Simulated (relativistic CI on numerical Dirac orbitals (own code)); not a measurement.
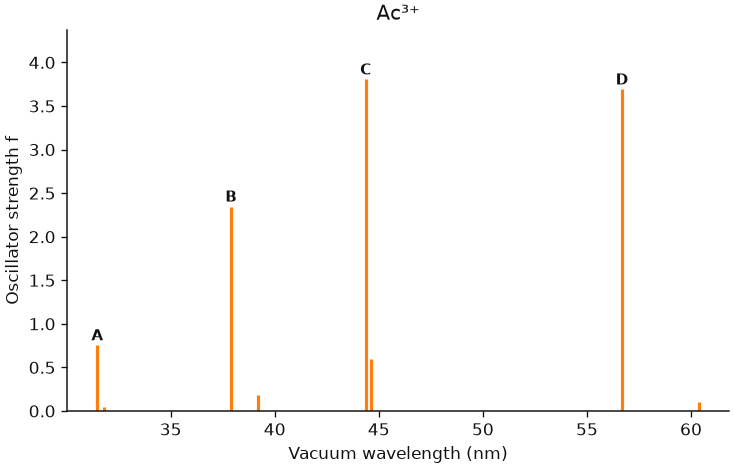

The plot shows absorption lines from the lowest level (oscillator strengths f) for Ac IV (Ac³⁺). The calculation used relativistic CI on Dirac orbitals, KLI exchange-only orbitals, Breit term, model QED, valence Slater integrals scaled by 0.85, a P86 correlation estimate for each configuration.

Levels without a good LS label are named by their open jj subshells in square brackets.

**Assign the lettered lines.**

A: 6p⁵ 7d [6p₁/₂ 7d₃/₂] J = 1 ← 6p⁶ ¹S₀, 31.48 nm, f = 0.75; B: 6p⁵ 7d [(6p₃/₂)³ 7d₅/₂] J = 1 ← 6p⁶ ¹S₀, 37.89 nm, f = 2.3; C: 6p⁵ 6d [6p₁/₂ 6d₃/₂] J = 1 ← 6p⁶ ¹S₀, 44.37 nm, f = 3.8; D: 6p⁵ 6d [(6p₃/₂)³ 6d₅/₂] J = 1 ← 6p⁶ ¹S₀, 56.67 nm, f = 3.7. The strongest, C, lies in the extreme ultraviolet region.

Limits of the model: near-neutral ion: configurations can be misplaced by up to about 10000 cm⁻¹, over 20000 where the f count changes; rates and lifetimes follow the computed energies and can be off by orders of magnitude; the fine structure of a weakly bound d or f electron outside closed shells is too small or inverted; only a limited list of configurations is included, so lower levels can be missing; only lines among the lowest 89 of 97 levels are drawn.

The run behind this took 1.5 s of wall time on one thread of Arm Neoverse V2. The host was shared with other jobs.
